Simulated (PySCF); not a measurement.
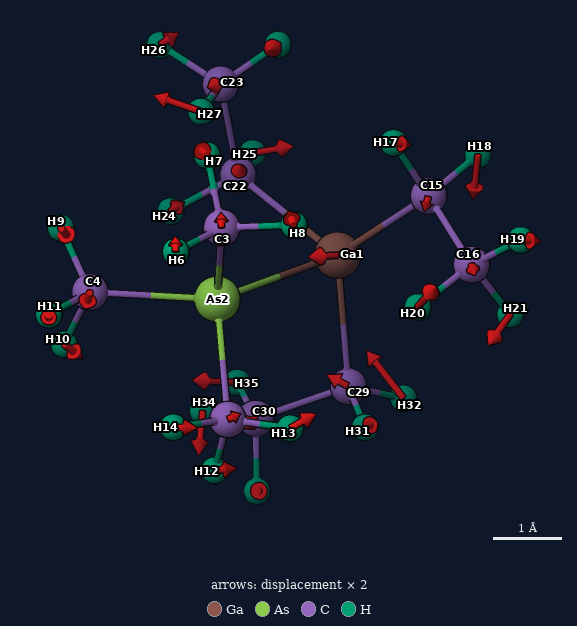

This is a relaxation of C9H24AsGa. The starting structure is drawn; red arrows show the displacements, 2 times their true length. The two geometries are superimposed by the best rigid fit.

A ball-and-stick model, seen from a free direction.

The start comes from GFN2-xTB. Its atoms were then displaced at random by about 0.03 Å.

Method: PBE0-D3(BJ)/def2-SVP geometry optimisation, gas phase in PySCF. 

Question: Atoms of which element are displaced furthest, and by how much?

Answer: Hydrogen: up to 0.47 Å, against 0.28 Å for gallium.

Question: What did the optimiser do to the structure, and how much energy did it gain?

Answer: An H atom moves most after the best rigid fit: 0.47 Å. By element the largest moves are H 0.47 Å, Ga 0.28 Å, C 0.23 Å, As 0.02 Å. Some distances before and after: As–Ga 2.868 → 2.618 Å, C–H 1.213 → 1.105 Å, C–H 1.000 → 1.099 Å, C–Ga 2.102 → 2.006 Å. Bond angles that change, for instance: H–C–H 99.7° → 109.7°, Ga–C–H 116.3° → 106.9°, C–C–H 102.9° → 112.0°. After 12 geometry steps the energy has fallen by 161.6 kJ/mol. The run took 30 min on 2 threads of Intel(R) Xeon(R) Processor @ 2.50GHz, on a shared host.
